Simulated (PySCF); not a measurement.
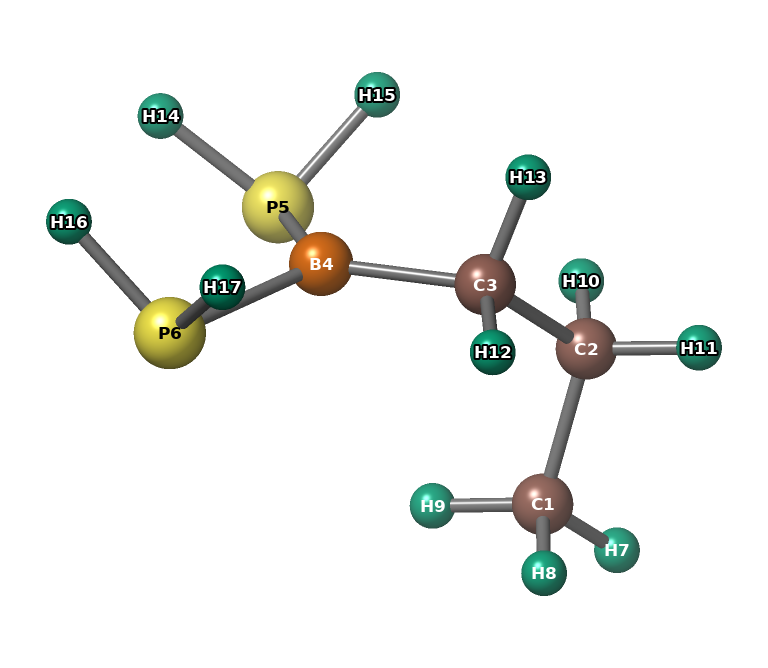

The computed structure is the end point of a GFN2-xTB optimisation. No frequency run is at hand to confirm it as a minimum. Properties computed with B3LYP/pcJ-1 indirect spin-spin coupling, non-relativistic, gas phase (PySCF 2.14.0). Isotopes: 11B, 13C, 1H, 31P.

Give the spin–spin coupling constants of these pairs, with the number of bonds between them: P6/H16, P6/H17, C1/B4, B4/H11, P5/H17, P6/H14.

```json
{"pair": "P6, H16", "bonds apart": "1", "J (Hz)": "242.6"}
{"pair": "P6, H17", "bonds apart": "1", "J (Hz)": "245.8"}
{"pair": "C1, B4", "bonds apart": "3", "J (Hz)": "1.1"}
{"pair": "B4, H11", "bonds apart": "3", "J (Hz)": "9.8"}
{"pair": "P5, H17", "bonds apart": "3", "J (Hz)": "42.6"}
{"pair": "P6, H14", "bonds apart": "3", "J (Hz)": "−0.8"}
```

The geometry is semi-empirical. Around B, P such bond lengths and angles can be off by a tenth of an ångström or more and by several degrees, and values that hang on the shape move with them.

Run time: the B3LYP/pcJ-1 indirect spin-spin coupling run behind this (17 atoms in its input) needed 3.8 min of wall time on one thread of Intel Xeon at 2.5 GHz, with a peak memory of 1.2 GiB. The host was shared, so the time is rough.
